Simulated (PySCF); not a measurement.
# C4H12AlN: a tour of settings, part 2 of 2

PySCF 2.14.0. Atoms count from 0. Earlier steps stand in the parts before.

## 4. Spin-spin couplings: B97-2/6-31G

Job settings and geometry (Å):

```
{"job": {"kind": "j", "xc": "B97-2", "basis": "6-31G", "scf": {"guess": "atom"}}, "charge": 0, "multiplicity": 1}
C      2.409469     0.971066     0.758478
C      1.421174    -0.098074     0.406716
C      0.701188    -0.122834    -0.716379
C     -0.322486    -1.135203    -1.061231
Al    -2.190300    -0.682526    -0.366922
N     -1.569571     0.462103     1.232528
H      2.394976     1.769494     0.019561
H      2.192313     1.398533     1.739636
H      3.419068     0.560344     0.801183
H      1.348475    -0.916241     1.115784
H      0.817750     0.695593    -1.418672
H     -0.318877    -1.298120    -2.146079
H     -0.058582    -2.100278    -0.600467
H     -2.942633    -1.810942     0.407142
H     -3.067745     0.355726    -1.129259
H     -1.922530     1.415441     1.230700
H     -1.774925     0.047856     2.138160
H     -0.545524     0.494379     1.111867
```

Method: B97-2/6-31G indirect spin-spin coupling, non-relativistic, gas phase.

Standard output:

```text
final grid: 132184 points
cycle   1  E = -456.3394258248  dE =  1.339e+00  |g| = 1.151e+00  |ddm| = 3.820e+00
cycle   2  E = -456.2177844308  dE =  1.216e-01  |g| = 1.303e+00  |ddm| = 2.419e+00
cycle   3  E = -456.6781022953  dE = -4.603e-01  |g| = 1.022e-01  |ddm| = 1.536e+00
cycle   4  E = -456.6801327540  dE = -2.030e-03  |g| = 6.240e-02  |ddm| = 1.723e-01
cycle   5  E = -456.6811372578  dE = -1.005e-03  |g| = 1.456e-02  |ddm| = 7.810e-02
cycle   6  E = -456.6811948428  dE = -5.759e-05  |g| = 4.739e-03  |ddm| = 1.956e-02
cycle   7  E = -456.6812008003  dE = -5.958e-06  |g| = 4.920e-04  |ddm| = 5.063e-03
cycle   8  E = -456.6812008493  dE = -4.897e-08  |g| = 2.520e-04  |ddm| = 7.750e-04
cycle   9  E = -456.6812008664  dE = -1.716e-08  |g| = 2.489e-05  |ddm| = 2.999e-04
cycle  10  E = -456.6812008666  dE = -2.138e-10  |g| = 5.478e-06  |ddm| = 5.098e-05
converged SCF energy = -456.6812008666

Indirect spin-spin couplings (Hz)
  i      j    bonds     total        FC       PSO       DSO        SD
  0 C    1 C    1     51.695    52.213    -0.707     0.189         -
  0 C    2 C    2     -0.852    -0.531    -0.286    -0.034         -
  0 C    3 C    3      4.910     5.005    -0.031    -0.064         -
  0 C    4 Al   4     -1.794    -1.800     0.042    -0.036         -
  0 C    6 H    1    135.720   133.899     1.092     0.729         -
  0 C    7 H    1    134.490   132.570     1.206     0.714         -
  0 C    8 H    1    136.521   134.700     1.125     0.695         -
  0 C    9 H    2      3.744     3.876     0.138    -0.270         -
  0 C   10 H    3      6.781     6.843    -0.079     0.018         -
  0 C   11 H    4     -0.343    -0.201     0.116    -0.257         -
  0 C   12 H    4     -0.927    -0.810     0.098    -0.215         -
  0 C   13 H    5     -0.215    -0.110     0.059    -0.164         -
  0 C   17 H    6      0.240    -0.037    -0.026     0.302         -
  1 C    2 C    1     77.101    84.437    -7.552     0.216         -
  1 C    3 C    2     -0.446    -0.099    -0.324    -0.023         -
  1 C    4 Al   3      8.018     7.927     0.107    -0.016         -
  1 C    5 N    4     -0.796    -0.809     0.045    -0.017    -0.015
  1 C    6 H    2     -4.343    -4.096    -0.087    -0.160         -
  1 C    7 H    2     -7.737    -7.680     0.087    -0.144         -
  1 C    8 H    2     -8.883    -8.878     0.142    -0.147         -
  1 C    9 H    1    152.121   150.447     0.631     1.043         -
  1 C   10 H    2     -1.215     0.469    -1.347    -0.337         -
  1 C   11 H    3      9.704    10.023     0.081    -0.400         -
  1 C   12 H    3      7.527     7.833    -0.386     0.080         -
  1 C   13 H    4      0.545     0.669     0.005    -0.130         -
  1 C   17 H    5      0.518    -0.192    -0.179     0.889         -
  2 C    3 C    1     45.823    47.587    -1.987     0.223         -
  2 C    4 Al   2     -7.415    -7.554     0.122     0.016         -
  2 C    5 N    3     -1.362    -1.397     0.064    -0.018    -0.010
  2 C    6 H    3      5.673     5.954    -0.366     0.085         -
  2 C    7 H    3      8.784     9.098     0.039    -0.353         -
  2 C    8 H    3      7.818     8.131     0.002    -0.315         -
  2 C    9 H    2     -0.942     0.827    -1.424    -0.345         -
  2 C   10 H    1    149.272   148.127     0.100     1.045         -
  2 C   11 H    2     -7.393    -7.079    -0.250    -0.065         -
  2 C   12 H    2     -5.568    -5.126    -0.378    -0.064         -
  2 C   13 H    3      1.582     1.766     0.052    -0.236         -
  2 C   14 H    3     -0.146    -0.105     0.030    -0.071         -
  2 C   16 H    4     -0.165    -0.028     0.073    -0.211         -
  3 C    4 Al   1     79.452    80.330    -0.984     0.106         -
  3 C    5 N    2     -0.471    -0.469     0.001    -0.007     0.005
  3 C    6 H    4     -0.392    -0.273     0.080    -0.200         -
  3 C    7 H    4     -1.244    -1.115     0.112    -0.241         -
  3 C    8 H    4     -0.503    -0.370     0.101    -0.234         -
  3 C    9 H    3      4.761     4.872    -0.166     0.055         -
  3 C   10 H    2      3.415     3.738    -0.120    -0.203         -
  3 C   11 H    1    134.217   131.782     1.533     0.902         -
  3 C   12 H    1    128.942   126.440     1.556     0.946         -
  3 C   13 H    2      5.685     5.867    -0.038    -0.144         -
  3 C   14 H    2      5.263     5.448    -0.008    -0.177         -
  3 C   15 H    3      0.415     0.605     0.082    -0.272         -
  3 C   16 H    3      0.417     0.576     0.060    -0.219         -
  3 C   17 H    3      2.096     1.836    -0.073     0.333         -
  4 Al   5 N    1     -3.555    -3.159     0.071    -0.031    -0.436
  4 Al   7 H    5      4.803     4.852     0.067    -0.115         -
  4 Al   8 H    5      4.853     4.939     0.111    -0.197         -
  4 Al   9 H    4     -3.176    -3.274     0.126    -0.028         -
  4 Al  10 H    3      2.185     2.175     0.110    -0.101         -
  4 Al  11 H    2     -9.474    -9.240    -0.117    -0.117         -
  4 Al  12 H    2    -12.054   -11.770    -0.239    -0.045         -
  4 Al  13 H    1    216.792   218.456    -1.991     0.326         -
  4 Al  14 H    1    214.808   216.496    -2.014     0.327         -
  4 Al  15 H    2     -2.061    -1.585    -0.208    -0.267         -
  4 Al  16 H    2     -2.118    -1.649    -0.209    -0.260         -
  4 Al  17 H    2     -2.493    -2.716     0.272    -0.049         -
  5 N    8 H    6      0.170     0.127    -0.026     0.074    -0.005
  5 N   10 H    4      0.503     0.479    -0.010     0.021     0.013
  5 N   11 H    3     -0.562    -0.629    -0.055     0.122    -0.000
  5 N   12 H    3     -0.018    -0.021    -0.036     0.031     0.008
  5 N   13 H    2     -4.431    -4.440    -0.001     0.011    -0.002
  5 N   14 H    2     -4.002    -4.009    -0.005     0.015    -0.003
  5 N   15 H    1    -65.033   -62.368    -2.305    -0.301    -0.059
  5 N   16 H    1    -64.541   -61.873    -2.311    -0.302    -0.056
  5 N   17 H    1    -60.798   -58.740    -1.754    -0.350     0.046
  6 H    7 H    2    -15.373   -13.921     1.041    -2.492         -
  6 H    8 H    2    -16.255   -14.797     1.051    -2.509         -
  6 H    9 H    3      9.702    11.501     0.994    -2.793         -
  6 H   10 H    4      0.664    -0.287    -0.799     1.750         -
  6 H   11 H    5     -0.351     0.014     0.271    -0.636         -
  6 H   12 H    5     -0.485     0.127     0.418    -1.030         -
  6 H   13 H    6     -0.502     0.010     0.209    -0.721         -
  6 H   14 H    6     -0.180     0.001     0.071    -0.251         -
  6 H   16 H    7     -0.502     0.006     0.265    -0.773         -
  6 H   17 H    7      0.556     0.031    -0.134     0.659         -
  7 H    8 H    2    -19.509   -18.234     1.174    -2.450         -
  7 H    9 H    3      3.624     3.962     0.188    -0.526         -
  7 H   10 H    4     -3.184    -2.429     0.394    -1.150         -
  7 H   11 H    5      0.718     1.406     0.463    -1.152         -
  7 H   12 H    5      0.932     1.410     0.351    -0.830         -
  7 H   13 H    6      0.171     0.529     0.128    -0.486         -
  7 H   14 H    6     -0.259     0.081     0.124    -0.464         -
  7 H   17 H    7      1.524     0.388    -0.589     1.726         -
  8 H    9 H    3      3.266     3.705     0.227    -0.665         -
  8 H   10 H    4     -3.624    -2.961     0.320    -0.983         -
  8 H   11 H    5      2.292     2.803     0.328    -0.839         -
  8 H   12 H    5      1.278     1.622     0.219    -0.563         -
  8 H   14 H    6     -0.414     0.060     0.251    -0.725         -
  8 H   15 H    7     -0.527     0.001     0.350    -0.878         -
  8 H   16 H    7     -0.364     0.090     0.307    -0.762         -
  8 H   17 H    7      0.311     0.425     0.359    -0.473         -
  9 H   10 H    3     13.550    15.916     0.676    -3.042         -
  9 H   11 H    4     -2.482    -1.577     0.477    -1.382         -
  9 H   12 H    4     -0.392    -1.234    -0.709     1.552         -
  9 H   13 H    5     -0.166    -0.080    -0.059    -0.027         -
  9 H   14 H    5     -0.635     0.095     0.211    -0.941         -
  9 H   15 H    6     -0.404     0.287     0.307    -0.997         -
  9 H   17 H    6      0.928    -0.692    -0.682     2.302         -
 10 H   11 H    3      6.966     6.923    -0.059     0.102         -
 10 H   12 H    3      9.714    11.362     0.868    -2.516         -
 10 H   13 H    4     -0.866     0.131     0.304    -1.301         -
 10 H   15 H    5     -0.170     0.008     0.051    -0.230         -
 10 H   16 H    5     -0.815     0.121     0.455    -1.391         -
 10 H   17 H    5      0.856     0.327    -0.096     0.625         -
 11 H   12 H    2    -15.490   -14.739     1.009    -1.759         -
 11 H   13 H    3     -1.217    -0.314     0.231    -1.134         -
 11 H   14 H    3      1.206     1.493     0.033    -0.321         -
 11 H   15 H    4     -0.752     0.158     0.425    -1.335         -
 11 H   16 H    4     -1.201    -0.115     0.512    -1.598         -
 11 H   17 H    4     -0.360     0.199     0.418    -0.977         -
 12 H   13 H    3      3.905     3.790    -0.161     0.276         -
 12 H   14 H    3      2.260     3.706     0.315    -1.761         -
 12 H   15 H    4     -1.183    -0.110     0.488    -1.561         -
 12 H   16 H    4     -0.405    -0.082     0.107    -0.430         -
 13 H   14 H    2      9.748    11.471    -0.027    -1.696         -
 13 H   15 H    3      0.841     2.057     0.311    -1.526         -
 13 H   16 H    3      2.644     2.247    -0.172     0.569         -
 13 H   17 H    3      0.197     1.292     0.195    -1.290         -
 14 H   15 H    3      2.531     2.184    -0.159     0.506         -
 14 H   16 H    3      0.990     2.295     0.324    -1.629         -
 14 H   17 H    3     -0.230     0.790     0.161    -1.181         -
 15 H   16 H    2    -14.283   -11.847     1.844    -4.280         -
 15 H   17 H    2    -13.983   -11.690     1.398    -3.691         -
 16 H   17 H    2    -13.910   -11.611     1.404    -3.703         -
```

It took 30 s on 1 thread, shared host.

The basis is not made for couplings: without tight functions at the nuclei these values are rough.

A choice of the couplings up to four bonds, sorted by the number of bonds, with means over like pairs; isotopes 27Al, 13C, 1H, 15N:

| pair | bonds | J (Hz) | Fermi contact (Hz) | dihedral (°) |
| --- | --- | --- | --- | --- |
| Al4–H13 | 1 | 215.8 | 217.5 | – |
| C1–H9 | 1 | 152.1 | 150.4 | – |
| C2–H10 | 1 | 149.3 | 148.1 | – |
| C0–H6 | 1 | 135.6 | 133.7 | – |
| C3–H11 | 1 | 131.6 | 129.1 | – |
| C3–Al4 | 1 | 79.5 | 80.3 | – |
| C1–C2 | 1 | 77.1 | 84.4 | – |
| N5–H15 | 1 | -63.5 | -61.0 | – |
| C0–C1 | 1 | 51.7 | 52.2 | – |
| H6–H7 | 2 | -17.0 | -15.7 | – |
| H11–H12 | 2 | -15.5 | -14.7 | – |
| H15–H16 | 2 | -14.1 | -11.7 | – |
| Al4–H11 | 2 | -10.8 | -10.5 | – |
| H13–H14 | 2 | 9.7 | 11.5 | – |
| C2–Al4 | 2 | -7.4 | -7.6 | – |
| C1–H6 | 2 | -7.0 | -6.9 | – |
| C2–H11 | 2 | -6.5 | -6.1 | – |
| C3–H13 | 2 | 5.5 | 5.7 | – |
| H9–H10 | 3 | 13.6 | 15.9 | -178 |
| C1–H11 | 3 | 8.6 | 8.9 | – |
| H10–H11 | 3 | 8.3 | 9.1 | – |
| C1–Al4 | 3 | 8.0 | 7.9 | 88 |
| C2–H6 | 3 | 7.4 | 7.7 | – |
| C0–H10 | 3 | 6.8 | 6.8 | -1 |
| H6–H9 | 3 | 5.5 | 6.4 | – |
| C0–C3 | 3 | 4.9 | 5.0 | -177 |
| C3–H9 | 3 | 4.8 | 4.9 | 6 |
| Al4–H9 | 4 | -3.2 | -3.3 | – |
| H6–H10 | 4 | -2.0 | -1.9 | – |
| C0–Al4 | 4 | -1.8 | -1.8 | – |
| H9–H11 | 4 | -1.4 | -1.4 | – |

The spin-dipole term was solved for some atoms only; pairs without it lack that part.

The response was solved for the nuclei of C, H, N alone, so couplings that need other nuclei can be missing.

Quadrupole couplings from the field gradients of the same density:

| atom | isotope | eQq/h (MHz) | η |
| --- | --- | --- | --- |
| Al4 | 27Al | 22.5 | 0.32 |
| N5 | 14N | -2.858 | 0.23 |

## 5. Ultraviolet spectrum: PBE0/def2-SVPD in dichloromethane

Settings changed since step 4:

```diff
@@ -1,2 +1,2 @@
-{"job": {"kind": "j", "xc": "B97-2", "basis": "6-31G", "scf": {"guess": "atom"}}, "charge": 0, "multiplicity": 1}
+{"job": {"kind": "uv", "xc": "PBE0", "basis": "def2-SVPD", "solvent": "dichloromethane", "nstates": 12, "ntriplets": 0, "tda": false, "scf": {"level_shift": 0.3}}, "charge": 0, "multiplicity": 1}
 C      2.409469     0.971066     0.758478
```

Level: TDDFT PBE0/def2-SVPD, vertical, IEF-PCM dichloromethane (non-equilibrium linear response), core orbitals frozen in the response.

Standard output:

```text
final grid: 132184 points
cycle   1  E = -456.2111781204  dE =  1.906e-01  |g| = 3.351e-01  |ddm| = 5.477e+00
cycle   2  E = -456.2477186534  dE = -3.654e-02  |g| = 1.254e-01  |ddm| = 7.780e-01
cycle   3  E = -456.2527056395  dE = -4.987e-03  |g| = 3.702e-02  |ddm| = 3.735e-01
cycle   4  E = -456.2532819774  dE = -5.763e-04  |g| = 1.291e-02  |ddm| = 1.228e-01
cycle   5  E = -456.2533704773  dE = -8.850e-05  |g| = 4.754e-03  |ddm| = 5.134e-02
cycle   6  E = -456.2533866654  dE = -1.619e-05  |g| = 1.815e-03  |ddm| = 2.399e-02
cycle   7  E = -456.2533898895  dE = -3.224e-06  |g| = 8.321e-04  |ddm| = 1.064e-02
cycle   8  E = -456.2533906068  dE = -7.173e-07  |g| = 3.860e-04  |ddm| = 5.168e-03
cycle   9  E = -456.2533907787  dE = -1.719e-07  |g| = 1.774e-04  |ddm| = 2.756e-03
cycle  10  E = -456.2533908202  dE = -4.146e-08  |g| = 9.429e-05  |ddm| = 1.471e-03
cycle  11  E = -456.2533908312  dE = -1.103e-08  |g| = 4.695e-05  |ddm| = 8.115e-04
cycle  12  E = -456.2533908342  dE = -3.016e-09  |g| = 2.413e-05  |ddm| = 4.606e-04
cycle  13  E = -456.2533908350  dE = -8.222e-10  |g| = 1.260e-05  |ddm| = 2.538e-04
level shift removed, Fock matrix diagonalised once more
converged SCF energy = -456.2533908350

Static polarisability (au): isotropic 122.107, principal 106.080 111.660 148.582

Singlet excitations
state   eV       nm        f      main configurations
  1   5.4710    226.6   0.11861   H->L 0.86, H->L+1 0.11
  2   5.7730    214.8   0.27952   H->L+1 0.86, H->L 0.10
  3   5.9270    209.2   0.03115   H->L+2 0.95
  4   6.4361    192.6   0.01123   H->L+4 0.96
  5   6.5203    190.2   0.09905   H->L+3 0.91
  6   6.6224    187.2   0.00284   H->L+5 0.96
  7   6.8196    181.8   0.05424   H-1->L 0.84
  8   7.1844    172.6   0.02706   H->L+6 0.56, H->L+7 0.30
  9   7.2784    170.3   0.00271   H->L+7 0.63, H->L+6 0.30
 10   7.2921    170.0   0.05891   H-1->L+1 0.57, H-1->L+2 0.25, H-1->L 0.12
 11   7.3906    167.8   0.02825   H-1->L+2 0.53, H-1->L+1 0.24
 12   7.4782    165.8   0.02649   H->L+8 0.77
```

Run time: 1.9 min. Hardware: 1 thread, shared host.

In short: HOMO -6.13 eV, LUMO 0.29 eV; lowest singlet 5.47 eV.

## 6. NMR shieldings: X3LYP/6-311G**

Settings changed since step 5:

```diff
@@ -1,2 +1,2 @@
-{"job": {"kind": "uv", "xc": "PBE0", "basis": "def2-SVPD", "solvent": "dichloromethane", "nstates": 12, "ntriplets": 0, "tda": false, "scf": {"level_shift": 0.3}}, "charge": 0, "multiplicity": 1}
+{"job": {"kind": "nmr", "xc": "X3LYP", "basis": "6-311G**", "pop": false, "scf": {"diis": false, "max_cycle": 84}}, "charge": 0, "multiplicity": 1}
 C      2.409469     0.971066     0.758478
```

Level: GIAO X3LYP/6-311G** NMR shielding, non-relativistic, gas phase.

Standard output:

```text
final grid: 132184 points
cycle   1  E = -456.6948719988  dE =  2.605e-01  |g| = 5.505e-01  |ddm| = 3.061e+00
cycle   2  E = -456.6710973080  dE =  2.377e-02  |g| = 6.375e-01  |ddm| = 1.014e+00
cycle   3  E = -456.6080430017  dE =  6.305e-02  |g| = 8.355e-01  |ddm| = 1.143e+00
cycle   4  E = -456.4467471401  dE =  1.613e-01  |g| = 1.106e+00  |ddm| = 1.607e+00
cycle   5  E = -456.1173204357  dE =  3.294e-01  |g| = 1.669e+00  |ddm| = 2.074e+00
cycle   6  E = -454.7589836350  dE =  1.358e+00  |g| = 2.563e+00  |ddm| = 4.350e+00
cycle   7  E = -447.6075768742  dE =  7.151e+00  |g| = 5.671e+00  |ddm| = 7.119e+00
cycle   8  E = -425.6476716842  dE =  2.196e+01  |g| = 5.268e+00  |ddm| = 2.577e+01
cycle   9  E = -339.5589408872  dE =  8.609e+01  |g| = 1.760e+01  |ddm| = 3.381e+01
cycle  10  E = -274.2886093034  dE =  6.527e+01  |g| = 1.713e+01  |ddm| = 2.955e+01
[... 64 cycles left out ...]
cycle  75  E = -83.9725826155  dE =  6.488e+00  |g| = 2.274e+01  |ddm| = 3.755e+01
cycle  76  E = -90.4604422972  dE = -6.488e+00  |g| = 3.226e+01  |ddm| = 3.755e+01
cycle  77  E = -83.9725826155  dE =  6.488e+00  |g| = 2.274e+01  |ddm| = 3.755e+01
cycle  78  E = -90.4604422972  dE = -6.488e+00  |g| = 3.226e+01  |ddm| = 3.755e+01
cycle  79  E = -83.9725826155  dE =  6.488e+00  |g| = 2.274e+01  |ddm| = 3.755e+01
cycle  80  E = -90.4604422972  dE = -6.488e+00  |g| = 3.226e+01  |ddm| = 3.755e+01
cycle  81  E = -83.9725826155  dE =  6.488e+00  |g| = 2.274e+01  |ddm| = 3.755e+01
cycle  82  E = -90.4604422972  dE = -6.488e+00  |g| = 3.226e+01  |ddm| = 3.755e+01
cycle  83  E = -83.9725826155  dE =  6.488e+00  |g| = 2.274e+01  |ddm| = 3.755e+01
cycle  84  E = -90.4604422972  dE = -6.488e+00  |g| = 3.226e+01  |ddm| = 3.755e+01
SCF not converged, last energy = -90.4604422972
```

Run time: 4.2 min. Hardware: 1 thread, shared host.

**What went wrong.** The SCF swings between two densities 6.49 Eh apart: plain iteration without DIIS overshoots. The remedy is to turn DIIS on. Numbers printed on the way are no properties of the molecule.

## 7. Run by run: electronic excitations

Excitations and ground-state properties, with basis size and wall time:

| run | lowest singlet (eV) | brightest (eV) | f | gap (eV) | α (Å³) | μ (D) | functions | time |
| --- | --- | --- | --- | --- | --- | --- | --- | --- |
| PW91/def2-SVPD | 4.26 | 5.28 | 0.199 | 4.21 | 14.42 | 3.97 | 220 | 1.9 min |
| B3LYP/def2-SVPD | 4.87 | 5.60 | 0.245 | 5.63 | 13.92 | 4.03 | 220 | 77 s |
| PBE0/def2-SVPD in dichloromethane | 5.47 | 5.77 | 0.280 | 6.42 | 18.09 | 5.27 | 220 | 1.9 min |

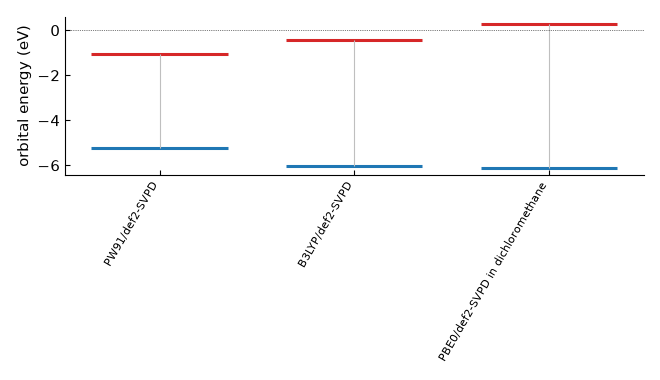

HOMO (blue) and LUMO (red) run by run.

## 8. What came out

This closing draws on all 2 parts.

| quantity | value |
| --- | --- |
| lowest singlet (PW91/def2-SVPD) | 4.26 eV (291 nm), f = 0.015 |
| brightest single state of those computed | state 3, 5.28 eV, f = 0.199 |
| surface potential, least and greatest | -1.14 V and 2.29 V |
| largest coupling of the table (B97-2/6-31G) | 1J(Al,H) Al4–H13, 215.8 Hz |
| range of the lowest singlet | 4.26 to 5.47 eV |
| property runs in this session | 5, of which 1 failed and 0 gave unsound results |

What this shows: Single values in the summary come from the first run of each kind that ended normally (PW91/def2-SVPD; B97-2/6-31G), which need not be the best level. The lowest singlet, at 4.26 eV, is HOMO→LUMO 0.99 and is weak; of the 6 states computed, the strongest absorption comes from state 3 at 5.28 eV. States above −ε(HOMO) lie where TDDFT describes them poorly and they hang on the basis; the brightest is among them. At PW91/def2-SVPD, counted by nearest atom on the grid, the HOMO lies on C1, C3 about 24 % each; C2 12 %, the LUMO on H15, H16 about 28 % each; H13, H17 about 6 % each. Of the pairs tabulated at B97-2/6-31G, Al4–H13 (mean over like pairs) couples most strongly (215.8 Hz; Fermi contact 217.5 Hz). Couplings across rotatable bonds belong to this one conformer; where others are populated, the observed values are averages. The lowest singlet runs from 4.26 eV (PW91/def2-SVPD) to 5.47 eV (PBE0/def2-SVPD in dichloromethane), while the orbital gap spans 4.21 to 6.42 eV. The lowest state need not be the same one in every run. The runs solved for a few states only, so the brightest column depends on that window. Couplings from bases without tight functions are rough.

Hardware for the timed run behind this: one thread of Intel Xeon Platinum 8488C. The machine was shared with other jobs.
